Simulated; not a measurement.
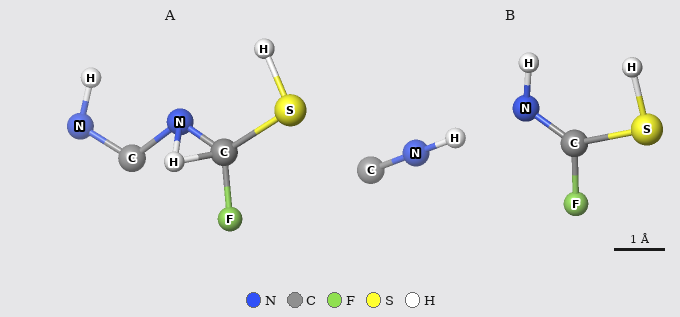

Two geometries of C$_{2}$H$_{3}$FN$_{2}$S, drawn at one scale. One is the start of a relaxation, the other its converged end. Style: ball-and-stick. Shown at a tilt.

Level of theory: RKS BHLYP-D4/cc-pVDZ. (no spin polarisation; force threshold 0.02 eV/Å; at most 50 steps)

Question: Which geometry has the lower energy?

Answer: Structure B is the relaxed one. The run was meant to prepare an end point of a later path (hydrogen shift) calculation, from a guessed geometry; whether the relaxed structure still is that end point isn't judged here. The atom that moves furthest after the best rigid fit is a C atom (2.40 Å). By element the largest moves are C 2.40 Å, H 2.05 Å, S 0.56 Å, N 0.56 Å, F 0.45 Å. Near-neighbour distances that change, for instance: C–N 1.364 → 4.036 Å, C–C 2.203 → 4.838 Å, C–H 1.090 → 1.894 Å, H–N 1.228 → 1.011 Å. Bonds break: C–H (1.09 → 1.89 Å), C–N (1.36 → 4.04 Å). Bond angles that change, for instance: C–N–H 102.6° → 179.9°, C–N–H 52.8° → 113.6°, N–C–S 120.6° → 132.7°. Among other motions, groups turn about C–N by about 120°. The energy falls by 177.2 kcal/mol in 26 accepted moves (27 points after the start). The largest force component goes from 8.6 to 0.013 eV/Å. The line search rejected the trial step at point 23 of the run, counted from 0.

Cost: the BHLYP-D4/cc-pVDZ relaxation behind this (9 atoms in its input) took 77 s of wall time on 2 threads of Arm Neoverse V2, with a peak memory of 0.23 GiB. Launch command: `dft run input.yaml --threads 2 --pin off --max-ram 3072MiB --backend cpu --events-out ev --progress --plain --runs-dir out`. The host was shared with other jobs. The program was a development build.
